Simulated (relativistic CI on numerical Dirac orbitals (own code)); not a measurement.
# Run report: Ti²⁺, relativistic CI calculation

Ti²⁺. Computed at this level: Dirac-Coulomb-Breit CI, KLI orbitals optimised for each configuration, model QED (radiative potential, 1s self-energy scaled to tabulated hydrogen-like ionisation energies), valence Slater integrals scaled by 0.9, multiplet model of core-to-valence dipole absorption in a parametric crystal field (relativistic CI on numerical Dirac orbitals, in-house).

Input:
```
atom Ti  Z=22  charge=2  electrons=20
nucleus A=48  rms_radius_fm=3.5921
hamiltonian dirac-coulomb  breit=on  qed=on  c_scale=1
orbitals kli  potential=per-configuration
slater_scale 0.9
correlation none
mixing on
configurations
  [Ar] 3d2
  [He] 2s2 2p5 3s2 3p6 3d3
end
absorption L2,3 T=300 lorentz=0.4 gauss=0.3
crystal_field Td 10Dq=-4400
```

The run was one of a batch that the task file lists, launched with:
```bash
python <driver script> task.json out
```

The program writes its results to a structured record and prints no log; tables and figures of this report are taken from that record.

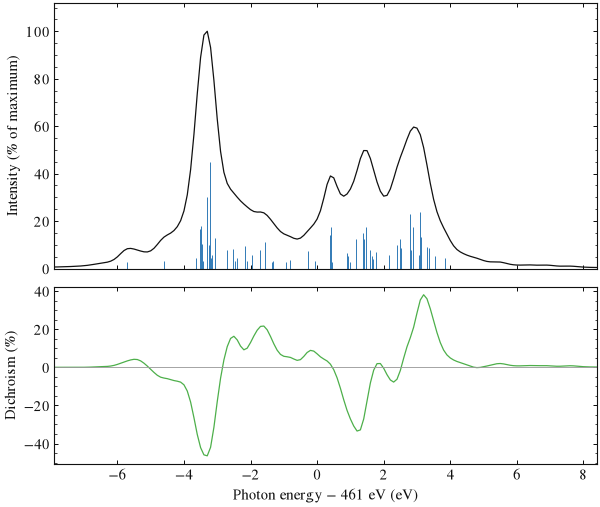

**Figure 1.** L₂,₃ X-ray absorption of Ti²⁺, [Ar] 3d², in a field of Td symmetry with 10Dq = −4,400 cm⁻¹. Sticks are the strongest transitions, on a scale of their own. Multiplet model: relativistic Dirac–Coulomb–Breit theory, one configuration a step, Slater integrals scaled by 0.9, 300 K, Voigt broadening (Lorentzian 0.4 eV, Gaussian 0.3 eV full widths), computed with a radial Dirac CI code. Dichroism is for the ground state at zero temperature, magnetised by an exchange field of 10 meV on Sz. The main maxima lie at 455.4 eV (8), 457.7 eV (100), 461.4 eV (39), 462.4 eV (50) and 463.9 eV (60), heights in % of the largest; the centroid is at 460.6 eV. The ground state has S = 1.00. The circular dichroism (Δm = −1 less Δm = +1) is largest at 457.7 eV, −46 % of the isotropic maximum. The magnetised ground state has ⟨Lz⟩ = 0.10 and ⟨Sz⟩ = −1.00.

Results in brief:

```
quantity                      value
 outcome                  converged
hardware  1 CPU thread, shared host
```

Notes:

Caveats: free-ion energies, so absolute edge positions are off by a few eV from solids.
